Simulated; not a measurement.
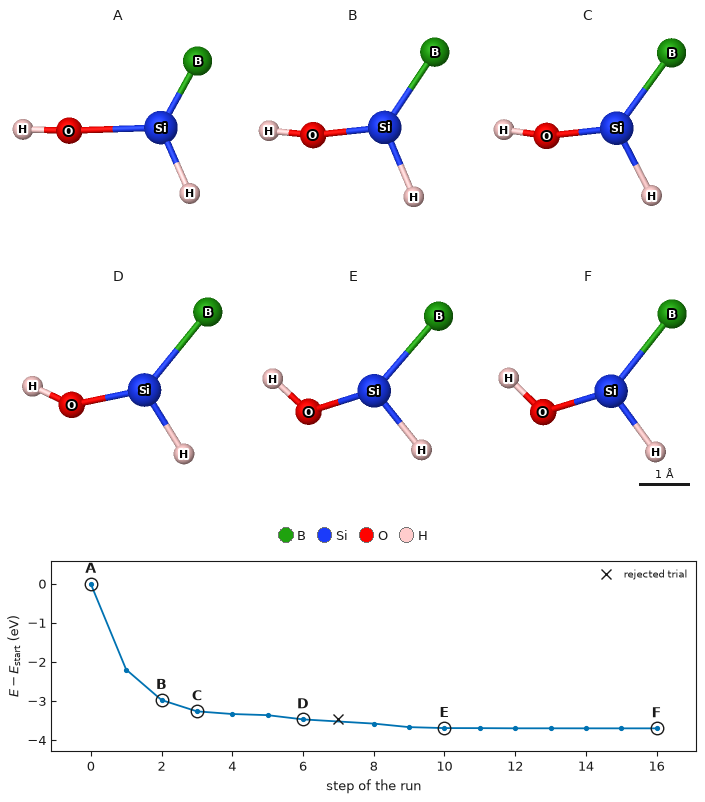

Frames of a relaxation of BSiH$_{2}$O (multiplicity 2), marked on the history of the run. Style: ball-and-stick. Shown at a tilt.

All numbers below come from an electronic-structure code, UKS PBE-D4/def2-SVP.

The input:
```yaml
crystal:
  periodic: [false, false, false]
  atoms:
    - {symbol: B, position_ang: [0.471133, 1.922724, -0.178800]}
    - {symbol: Si, position_ang: [0.585779, 0.423287, 0.092946]}
    - {symbol: O, position_ang: [-0.943496, -0.705412, -0.145279]}
    - {symbol: H, position_ang: [-1.747128, -1.231382, -0.281037]}
    - {symbol: H, position_ang: [1.808136, -0.295058, 0.541636]}
basis:
  gaussian: {orbitals: def2-SVP}
magnetization: {spin_polarized: true, initial_magnetization: 1}
hamiltonian: {xc: pbe, dispersion: d4}
relax: {f_tol: 0.03, max_steps: 250}
```

Launched with:
```bash
dft run in.yaml --threads 2 --pin off --events-out ev --progress --plain --max-ram 4352MiB
```

**Describe the path.**

Si2 moves most after the best rigid fit: 0.48 Å. By element the largest moves are Si 0.48 Å, O 0.44 Å, H 0.42 Å, B 0.22 Å. Some distances before and after: B1–Si2 1.528 → 2.016 Å, Si2–O3 1.916 → 1.691 Å, Si2–H5 1.487 → 1.516 Å, O3–H4 0.970 → 0.975 Å. Among the angles between lasting bonds that change: Si2–O3–H4 176.7° → 113.9°, B1–Si2–H5 126.1° → 104.7°, O3–Si2–H5 114.1° → 104.6°. The energy falls by 3.696 eV in 15 accepted moves (16 points after the start). Largest force component: 17 eV/Å at the start, 0.0075 eV/Å at the end. The line search rejected the trial step at point 7 of the run, counted from 0. Cost: 43 s on 2 threads of Arm Neoverse V1, with other jobs on the host. From step 0 to 2: Si and H atoms move most (0.27 Å), energy −2.972 eV. From step 2 to 3: Si2 moves most (0.20 Å), energy −0.290 eV. From step 3 to 6: O3 moves most (0.19 Å), energy −0.206 eV. From step 6 to 10: O and H atoms move most (0.29 Å), energy −0.223 eV. From step 10 to 16: B1 moves most (0.05 Å), energy −0.007 eV.
